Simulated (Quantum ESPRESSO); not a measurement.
**Run report: FeO2, projected density-of-states run (part 1 of 3)**

FeO2 (R-3m, 3 atoms in the cell), computed with Kohn-Sham DFT of a periodic cell, PBE, DFT+U, GBRV 1.5 PBE, spin-polarised (Quantum ESPRESSO 7.5).

The structure was built on a prototype by a generator; it need not be a known phase.

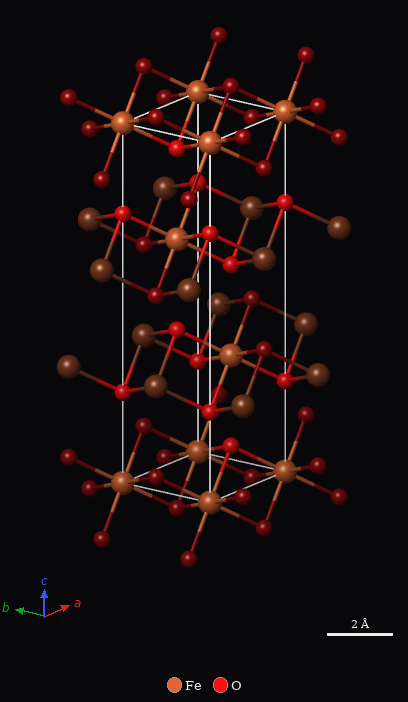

The input geometry (ball-and-stick view of the cell 3 times as large as that of the calculation, set on its symmetry axes, seen at an oblique angle; neighbours outside the cell are drawn fainter). Near neighbours in the crystal (not all of them lie inside the picture): Fe has 6 O at 2.00 Å; O has 3 Fe at 2.00 Å.

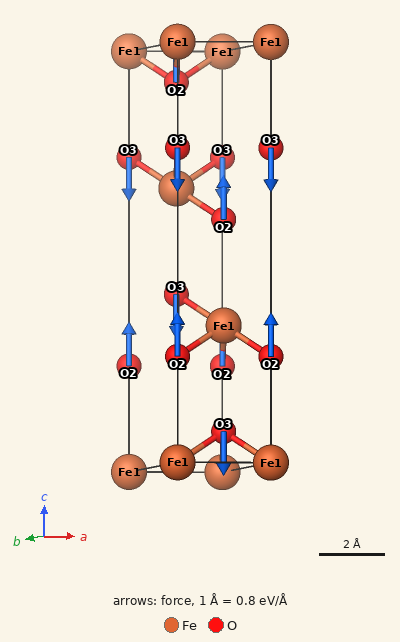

Forces on the atoms as blue arrows (ball-and-stick view of the cell 3 times as large as that of the calculation, set on its symmetry axes, seen at an oblique angle; atoms are numbered from 1 in the order of the input). The largest act on O2, O3 (1.13 eV/Å). 

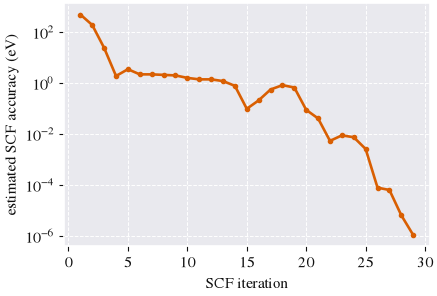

Convergence of the self-consistent field: estimated SCF accuracy against the iteration. The field takes 29 iterations in all.

The input that produced these results follows, with the program's output.

Input
```
&CONTROL
  calculation = 'scf'
  prefix = 'pwscf'
  outdir = './tmp'
  pseudo_dir = './pseudo'
  tprnfor = .true.
  disk_io = 'low'
/
&SYSTEM
  ibrav = 0
  nat = 3
  ntyp = 2
  ecutwfc = 45
  ecutrho = 360
  nbnd = 24
  occupations = 'smearing'
  smearing = 'gaussian'
  degauss = 0.00367493
  nspin = 2
  starting_magnetization(1) = 0.25
  starting_magnetization(2) = 0
  tot_magnetization = 4
  nosym = .true.
/
&ELECTRONS
  conv_thr = 1.2d-07
  electron_maxstep = 120
  mixing_beta = 0.3
  mixing_ndim = 12
  startingpot = 'file'
  mixing_fixed_ns = 5
/
ATOMIC_SPECIES
Fe    55.8450 fe_pbe_v1.5.uspp.F.UPF
O     15.9990 o_pbe_v1.2.uspp.F.UPF
CELL_PARAMETERS angstrom
   1.4582520400    0.8419222100    4.4088451300
  -1.4582520400    0.8419222100    4.4088451300
   0.0000000000   -1.6838444200    4.4088451300
ATOMIC_POSITIONS crystal
Fe     0.0000000000    0.0000000000    0.0000000000
O      0.2520000000    0.2520000000    0.2520000000
O      0.7480000000    0.7480000000    0.7480000000
K_POINTS automatic
3 3 3 0 0 0
HUBBARD {ortho-atomic}
U Fe-3d 5.0
```

File pp_density.in
```
&INPUTPP
  prefix = 'pwscf'
  outdir = './tmp'
  filplot = 'density.dat'
  plot_num = 0
/
&PLOT
  nfile = 1
  filepp(1) = 'density.dat'
  iflag = 3
  output_format = 6
  fileout = 'density.cube'
/
```

File pp_potential.in
```
&INPUTPP
  prefix = 'pwscf'
  outdir = './tmp'
  filplot = 'potential.dat'
  plot_num = 11
/
&PLOT
  nfile = 1
  filepp(1) = 'potential.dat'
  iflag = 3
  output_format = 6
  fileout = 'potential.cube'
/
```

File pp_spin.in
```
&INPUTPP
  prefix = 'pwscf'
  outdir = './tmp'
  filplot = 'spin.dat'
  plot_num = 6
/
&PLOT
  nfile = 1
  filepp(1) = 'spin.dat'
  iflag = 3
  output_format = 6
  fileout = 'spin.cube'
/
```

File nscf.in
```
&CONTROL
  calculation = 'nscf'
  prefix = 'pwscf'
  outdir = './tmp'
  pseudo_dir = './pseudo'
  disk_io = 'low'
/
&SYSTEM
  ibrav = 0
  nat = 3
  ntyp = 2
  ecutwfc = 45
  ecutrho = 360
  nbnd = 24
  occupations = 'tetrahedra_opt'
  nspin = 2
  starting_magnetization(1) = 0.25
  starting_magnetization(2) = 0
  nosym = .true.
/
&ELECTRONS
  conv_thr = 1d-08
  electron_maxstep = 120
  mixing_beta = 0.3
  mixing_ndim = 12
  startingpot = 'file'
  mixing_fixed_ns = 5
/
ATOMIC_SPECIES
Fe    55.8450 fe_pbe_v1.5.uspp.F.UPF
O     15.9990 o_pbe_v1.2.uspp.F.UPF
CELL_PARAMETERS angstrom
   1.4582520400    0.8419222100    4.4088451300
  -1.4582520400    0.8419222100    4.4088451300
   0.0000000000   -1.6838444200    4.4088451300
ATOMIC_POSITIONS crystal
Fe     0.0000000000    0.0000000000    0.0000000000
O      0.2520000000    0.2520000000    0.2520000000
O      0.7480000000    0.7480000000    0.7480000000
K_POINTS automatic
5 5 5 0 0 0
HUBBARD {ortho-atomic}
U Fe-3d 5.0
```

File projwfc.in
```
&PROJWFC
  prefix = 'pwscf'
  outdir = './tmp'
  filpdos = 'p'
  Emin = -15
  Emax = 10
  DeltaE = 0.05
/
```

File start.in
```
&CONTROL
  calculation = 'scf'
  prefix = 'pwscf'
  outdir = './tmp'
  pseudo_dir = './pseudo'
  disk_io = 'nowf'
/
&SYSTEM
  ibrav = 0
  nat = 3
  ntyp = 2
  ecutwfc = 45
  ecutrho = 360
  nbnd = 24
  occupations = 'smearing'
  smearing = 'gaussian'
  degauss = 0.00367493
  nspin = 2
  starting_magnetization(1) = 0.25
  starting_magnetization(2) = 0
  tot_magnetization = 4
  nosym = .true.
/
&ELECTRONS
  conv_thr = 1.2d-07
  electron_maxstep = 1
  mixing_beta = 0.3
  mixing_ndim = 12
  scf_must_converge = .false.
/
ATOMIC_SPECIES
Fe    55.8450 fe_pbe_v1.5.uspp.F.UPF
O     15.9990 o_pbe_v1.2.uspp.F.UPF
CELL_PARAMETERS angstrom
   1.4582520400    0.8419222100    4.4088451300
  -1.4582520400    0.8419222100    4.4088451300
   0.0000000000   -1.6838444200    4.4088451300
ATOMIC_POSITIONS crystal
Fe     0.0000000000    0.0000000000    0.0000000000
O      0.2520000000    0.2520000000    0.2520000000
O      0.7480000000    0.7480000000    0.7480000000
K_POINTS automatic
3 3 3 0 0 0
HUBBARD {ortho-atomic}
U Fe-3d 5.0
```

Launch command:
```bash
OMP_NUM_THREADS=1 pw.x -in start.in > start.out
cp occup.txt tmp/pwscf.save/occup.txt
OMP_NUM_THREADS=1 pw.x -in pw.in > pw.out
OMP_NUM_THREADS=1 pp.x -in pp_density.in > pp_density.out
OMP_NUM_THREADS=1 pp.x -in pp_potential.in > pp_potential.out
OMP_NUM_THREADS=1 pp.x -in pp_spin.in > pp_spin.out
OMP_NUM_THREADS=1 pw.x -in nscf.in > nscf.out
OMP_NUM_THREADS=1 projwfc.x -in projwfc.in > projwfc.out
```

The program's output
```
This program is part of the open-source Quantum ESPRESSO suite
     for quantum simulation of materials; please cite
         "P. Giannozzi et al., J. Phys.:Condens. Matter 21 395502 (2009);
         "P. Giannozzi et al., J. Phys.:Condens. Matter 29 465901 (2017);
         "P. Giannozzi et al., J. Chem. Phys. 152 154105 (2020);
          URL
     in publications or presentations arising from this work. More details at

     G-vector sticks info
     --------------------
     sticks:   dense  smooth     PW     G-vecs:    dense   smooth      PW
     Sum        1335     671    215                25305     8927    1647

     Using Slab Decomposition

     bravais-lattice index     =            0
     lattice parameter (alat)  =       8.9185  a.u.
     unit-cell volume          =     219.1681 (a.u.)^3
     number of atoms/cell      =            3
     number of atomic types    =            2
     number of electrons       =        28.00 (up:  16.00, down:  12.00)
     number of Kohn-Sham states=           24
     kinetic-energy cutoff     =      45.0000  Ry
     charge density cutoff     =     360.0000  Ry
     scf convergence threshold =      1.2E-07
     mixing beta               =       0.3000
     number of iterations used =           12  plain     mixing
     Exchange-correlation= SLA  PW   PBE  PBE
                           (   1   4   3   4   0   0   0)
     Hubbard projectors: ortho-atomic
     Hubbard parameters of DFT+U (Dudarev formulation) in eV:
     U(Fe-3d) =  5.0000

     Internal variables: lda_plus_u =T, lda_plus_u_kind = 0

     Internal variables: orbital_resolved =F, hub_pot_fix =F, apply_U = F

     celldm(1)=   8.918476  celldm(2)=   0.000000  celldm(3)=   0.000000
     celldm(4)=   0.000000  celldm(5)=   0.000000  celldm(6)=   0.000000

     crystal axes: (cart. coord. in units of alat)
               a(1) = (   0.308987   0.178394   0.934185 )
               a(2) = (  -0.308987   0.178394   0.934185 )
               a(3) = (   0.000000  -0.356788   0.934185 )

     reciprocal axes: (cart. coord. in units 2 pi/alat)
               b(1) = (  1.618189  0.934262  0.356817 )
               b(2) = ( -1.618189  0.934262  0.356817 )
               b(3) = (  0.000000 -1.868523  0.356817 )

     PseudoPot. # 1 for Fe read from file:
     fe_pbe_v1.5.uspp.F.UPF
     Pseudo is Ultrasoft + core correction, Zval = 16.0
     Generated by new atomic code, or converted to UPF format
     Using radial grid of  861 points,  6 beta functions with:
                l(1) =   0
                l(2) =   0
                l(3) =   1
                l(4) =   1
                l(5) =   2
                l(6) =   2
     Q(r) pseudized with  8 coefficients,  rinner =    1.000   1.000   1.000
                                                       1.000   1.000

     PseudoPot. # 2 for O  read from file:
     o_pbe_v1.2.uspp.F.UPF
     Pseudo is Ultrasoft + core correction, Zval =  6.0
     Generated by new atomic code, or converted to UPF format
     Using radial grid of  737 points,  5 beta functions with:
                l(1) =   0
                l(2) =   0
                l(3) =   1
                l(4) =   1
                l(5) =   2
     Q(r) pseudized with  8 coefficients,  rinner =    0.900   0.900   0.900
                                                       0.900   0.900

     atomic species   valence    mass     pseudopotential
     Fe               16.00    55.84500     Fe( 1.00)
     O                 6.00    15.99900     O ( 1.00)

     Starting magnetic structure
     atomic species   magnetization
     Fe              0.250
     O               0.000

     No symmetry found

   Cartesian axes

     site n.     atom                  positions (alat units)
         1        Fe     tau(   1) = (   0.0000000   0.0000000   0.0000000  )
         2        O      tau(   2) = (  -0.0000000   0.0000000   0.7062442  )
         3        O      tau(   3) = (  -0.0000000  -0.0000000   2.0963120  )

     number of k points=    14  Gaussian smearing, width (Ry)=  0.0037
                       cart. coord. in units 2pi/alat
        k(    1) = (   0.0000000   0.0000000   0.0000000), wk =   0.0370370
        k(    2) = (   0.0000000  -0.6228411   0.1189390), wk =   0.0740741
        k(    3) = (  -0.5393963   0.3114206   0.1189390), wk =   0.0740741
        k(    4) = (  -0.5393963  -0.3114206   0.2378781), wk =   0.0740741
        k(    5) = (  -0.5393963   0.9342617  -0.0000000), wk =   0.0740741
        k(    6) = (   0.5393963   0.3114206   0.1189390), wk =   0.0740741
        k(    7) = (   0.5393963  -0.3114206   0.2378781), wk =   0.0740741
        k(    8) = (   0.5393963   0.9342617  -0.0000000), wk =   0.0740741
        k(    9) = (  -0.0000000   0.6228411   0.2378781), wk =   0.0740741
        k(   10) = (  -0.0000000  -0.0000000   0.3568171), wk =   0.0740741
        k(   11) = (  -0.0000000   1.2456823   0.1189390), wk =   0.0740741
        k(   12) = (   1.0787925  -0.0000000  -0.0000000), wk =   0.0740741
        k(   13) = (   1.0787925  -0.6228411   0.1189390), wk =   0.0740741
        k(   14) = (   1.0787925   0.6228411  -0.1189390), wk =   0.0740741

     Dense  grid:    25305 G-vectors     FFT dimensions: (  54,  54,  54)

     Smooth grid:     8927 G-vectors     FFT dimensions: (  40,  40,  40)

     Check: negative core charge=   -0.000011
     Generating pointlists ...
     new r_m :   0.1746 (alat units)  1.5576 (a.u.) for type    1
     new r_m :   0.1746 (alat units)  1.5576 (a.u.) for type    2

     The initial density is read from file :
     ./tmp/pwscf.save/charge-density

     Number of Hubbard iterations with fixed ns =  5

     STARTING HUBBARD OCCUPATIONS:

     =================== HUBBARD OCCUPATIONS ===================
     ------------------------ ATOM    1 ------------------------
     Tr[ns(  1)] (up, down, total) =   4.00000  0.00000  4.00000
     Atomic magnetic moment for atom   1 =   4.00000
     SPIN  1
     eigenvalues:
       0.000  1.000  1.000  1.000  1.000
     eigenvectors (columns):
      -0.086  0.752 -0.330 -0.136  0.548
      -0.765 -0.455 -0.164  0.064  0.420
       0.232 -0.232  0.446 -0.699  0.452
      -0.479  0.405  0.759  0.094 -0.151
       0.352 -0.100  0.298  0.693  0.545
     occupation matrix ns (before diag.):
       0.993 -0.066  0.020 -0.041  0.030
      -0.066  0.414  0.177 -0.366  0.270
       0.020  0.177  0.946  0.111 -0.082
      -0.041 -0.366  0.111  0.771  0.169
       0.030  0.270 -0.082  0.169  0.876
     SPIN  2
     eigenvalues:
       0.000  0.000  0.000  0.000  0.000
     eigenvectors (columns):
       1.000  0.000  0.000  0.000  0.000
       0.000  1.000  0.000  0.000  0.000
       0.000  0.000  1.000  0.000  0.000
       0.000  0.000  0.000  1.000  0.000
       0.000  0.000  0.000  0.000  1.000
     occupation matrix ns (before diag.):
       0.000  0.000  0.000  0.000  0.000
       0.000  0.000  0.000  0.000  0.000
       0.000  0.000  0.000  0.000  0.000
       0.000  0.000  0.000  0.000  0.000
       0.000  0.000  0.000  0.000  0.000

     Number of occupied Hubbard levels =    4.0000

     Atomic wfc used for Hubbard projectors are orthogonalized

     Starting wfcs are   21 randomized atomic wfcs +    3 random wfcs

     Self-consistent Calculation

     iteration #  1     ecut=    45.00 Ry     beta= 0.30
     Davidson diagonalization with overlap
     ethr =  1.00E-05,  avg # of iterations =  9.0

     =================== HUBBARD OCCUPATIONS ===================
     ------------------------ ATOM    1 ------------------------
     Tr[ns(  1)] (up, down, total) =   4.93716  4.92691  9.86407
     Atomic magnetic moment for atom   1 =   0.01025
     SPIN  1
     eigenvalues:
       0.985  0.987  0.987  0.989  0.989
     eigenvectors (columns):
       0.130  0.991 -0.001  0.035  0.000
       0.901 -0.130 -0.261  0.321 -0.022
      -0.251  0.034 -0.965 -0.068 -0.017
       0.276 -0.010 -0.029 -0.763  0.584
      -0.180  0.004 -0.007  0.556  0.812
     occupation matrix ns (before diag.):
       0.987 -0.000  0.000 -0.000  0.000
      -0.000  0.986  0.000 -0.001  0.001
       0.000  0.000  0.987  0.000 -0.000
      -0.000 -0.001  0.000  0.989  0.000
       0.000  0.001 -0.000  0.000  0.989
     SPIN  2
     eigenvalues:
       0.981  0.981  0.987  0.989  0.989
     eigenvectors (columns):
       0.000  0.000 -1.000 -0.000 -0.000
      -0.713  0.505 -0.000  0.093  0.478
      -0.505 -0.713  0.000 -0.478  0.093
       0.282  0.397  0.000 -0.857  0.167
       0.397 -0.282 -0.000  0.167  0.857
     occupation matrix ns (before diag.):
       0.987 -0.000  0.000  0.000 -0.000
      -0.000  0.983 -0.000  0.000  0.003
       0.000 -0.000  0.983  0.003  0.000
       0.000  0.000  0.003  0.987  0.000
      -0.000  0.003  0.000  0.000  0.987

     Number of occupied Hubbard levels =    9.8641

     RESET ns to initial values (iter <= mixing_fixed_ns)

     total energy              =    -304.08477962 Ry
     estimated scf accuracy    <      35.86194517 Ry

     total magnetization       =     4.00 Bohr mag/cell
     absolute magnetization    =     4.00 Bohr mag/cell

     iteration #  2     ecut=    45.00 Ry     beta= 0.30
     Davidson diagonalization with overlap
     ethr =  1.00E-02,  avg # of iterations =  2.4

     RESET ns to initial values (iter <= mixing_fixed_ns)

     total energy              =    -313.52119452 Ry
     estimated scf accuracy    <      14.02333432 Ry

     total magnetization       =     4.00 Bohr mag/cell
     absolute magnetization    =     4.00 Bohr mag/cell

     iteration #  3     ecut=    45.00 Ry     beta= 0.30
     Davidson diagonalization with overlap
     ethr =  1.00E-02,  avg # of iterations =  2.0

     RESET ns to initial values (iter <= mixing_fixed_ns)

     total energy              =    -314.35965860 Ry
     estimated scf accuracy    <       1.74646749 Ry

     total magnetization       =     4.00 Bohr mag/cell
     absolute magnetization    =     4.01 Bohr mag/cell

     iteration #  4     ecut=    45.00 Ry     beta= 0.30
     Davidson diagonalization with overlap
     ethr =  6.24E-03,  avg # of iterations =  1.0

     RESET ns to initial values (iter <= mixing_fixed_ns)

     total energy              =    -314.50488432 Ry
     estimated scf accuracy    <       0.13772478 Ry

     total magnetization       =     4.00 Bohr mag/cell
     absolute magnetization    =     4.03 Bohr mag/cell

     iteration #  5     ecut=    45.00 Ry     beta= 0.30
     Davidson diagonalization with overlap
     ethr =  4.92E-04,  avg # of iterations =  1.1

     RESET ns to initial values (iter <= mixing_fixed_ns)
```

Run time: the Quantum ESPRESSO run behind this (3 atoms in its input) needed 1.8 min on one thread of Arm Neoverse V2. The host was shared with other jobs.
